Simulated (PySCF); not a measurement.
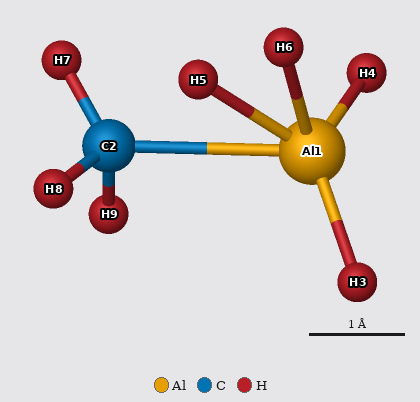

**Figure 1.** The structure as given in the input (ball-and-stick view, seen at a tilt; atoms are numbered from 1 in the order of the input). Sticks mark near contacts.

## CH7Al: a changed input and its effect

System: CH7Al.
Method of run A: RKS PBE0-D4/def2-SVP, density fitting (PySCF 2.14.0).

The geometry comes from this level: PBE0-D4/def2-TZVP. Text and figures count atoms from 1; the logs count them from 0 in places.

## Input file, run A
```python
import json, numpy as np
from pyscf import gto, scf, dft, mp, cc
EV, BOHR = 27.211386245988, 0.529177210903
mol = gto.M(atom="""
Al -0.642169 0.109885 -0.928482
C 0.503240 -0.415093 0.800248
H 0.128764 -0.339086 -2.228687
H -2.178532 0.015631 -0.584802
H 0.276804 0.912893 0.187150
H -0.068907 1.680965 -0.464230
H 0.124989 -0.151374 1.789073
H 1.591664 -0.338931 0.786277
H 0.264147 -1.474789 0.643454
""", basis="def2-svp", charge=0, spin=0, max_memory=7225, verbose=0)
def mean_field(mol, dm=None):
    mf = dft.RKS(mol, xc="pbe0").density_fit()
    mf.conv_tol = 1e-9; mf.grids.level = 4
    mf.kernel(dm0=dm)
    if not mf.converged: mf = mf.newton().run(mf.mo_coeff, mf.mo_occ)
    assert mf.converged
    return mf
def d4(mol):
    from pyscf.dispersion.dftd4 import DFTD4Dispersion
    real = gto.M(atom=[(mol.atom_pure_symbol(i), mol.atom_coord(i)) for i in range(9)], unit='B', charge=mol.charge, spin=None, basis='def2-svp', verbose=0)
    r = DFTD4Dispersion(real, xc="pbe0", atm=True).get_dispersion(grad=True); return r["energy"], r["gradient"]
def energy_and_gradient(mol, dm=None):
    mf = mean_field(mol, dm); e, g = d4(mol)
    return mf, (mf.e_tot + e) * EV, (mf.nuc_grad_method().kernel()[:9] + g) * EV / BOHR
out = {}
mf = mean_field(mol); e = d4(mol)[0]
out.update(energy=(mf.e_tot + e) * EV, converged=True, dispersion=e * EV)
out['s2'] = mf.spin_square()[0]; out['nelec'] = mol.nelec
print(f"Total energy {out['energy']:.6f} eV, <S^2> {out['s2']:.4f}")
json.dump(out, open("out.json", "w"), default=float)
```

Command:
```bash
OMP_NUM_THREADS=4 python run.py
```

Hardware: 4 threads of AMD EPYC, 23 GiB of memory available, shared host.

## Output (run A)
```
Total energy -7738.408666 eV, <S^2> 0.0000
```

For run B the input was changed thus:
```diff
-Al -0.642169 0.109885 -0.928482
-C 0.503240 -0.415093 0.800248
-H 0.128764 -0.339086 -2.228687
-H -2.178532 0.015631 -0.584802
-H 0.276804 0.912893 0.187150
-H -0.068907 1.680965 -0.464230
-H 0.124989 -0.151374 1.789073
-H 1.591664 -0.338931 0.786277
-H 0.264147 -1.474789 0.643454
+Al -0.810456 0.336770 -1.238855
+C 0.671329 -0.283606 1.026901
+H 0.098096 -0.595556 -2.147053
+H -2.133263 -0.241126 -0.580346
+H 0.526435 0.714743 0.591345
+H -0.533534 1.900447 -1.198519
+H 0.264583 -0.265039 2.035936
+H 1.741275 -0.483114 1.038788
+H 0.177943 -1.085126 0.470481
```

Predict how the results change.

With the same method and basis, run B lies 29.7 kcal/mol lower.

## Output (run B)
```
Total energy -7739.697229 eV, <S^2> 0.0000
```

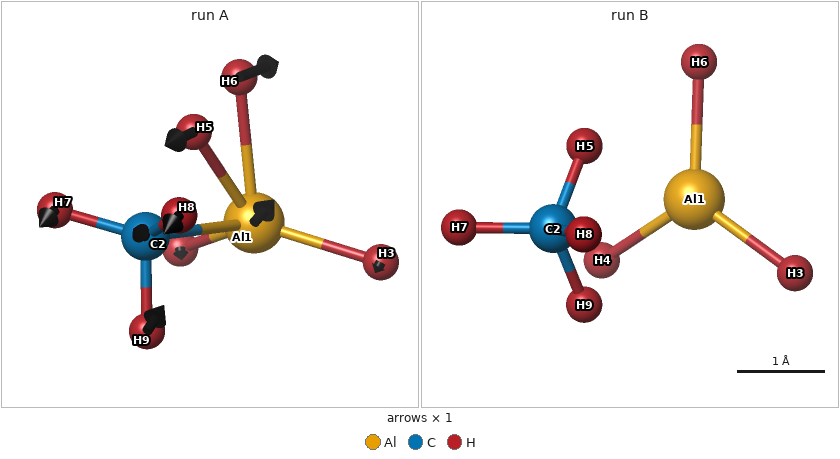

**Figure 2.** The two input geometries at one scale (ball-and-stick view, seen at a tilt). The black arrows on the first give the shifts of the atoms after the best rigid fit, at true length. H6 moves most after the best rigid fit: 0.79 Å. By element the largest moves are H 0.79 Å, Al 0.46 Å, C 0.26 Å. Among the contacts that change: Al1–H5 1.653 → 2.298 Å, Al1–C2 2.139 → 2.777 Å, C2–H5 1.480 → 1.099 Å, Al1–H6 1.736 → 1.589 Å.

## The two runs side by side

```tsv
quantity	run A	run B
outcome	converged	converged
total energy (hartree)	−284.381273	−284.428627
basis functions	67	67
wall time (shared host)	2.5 s	2.4 s
```
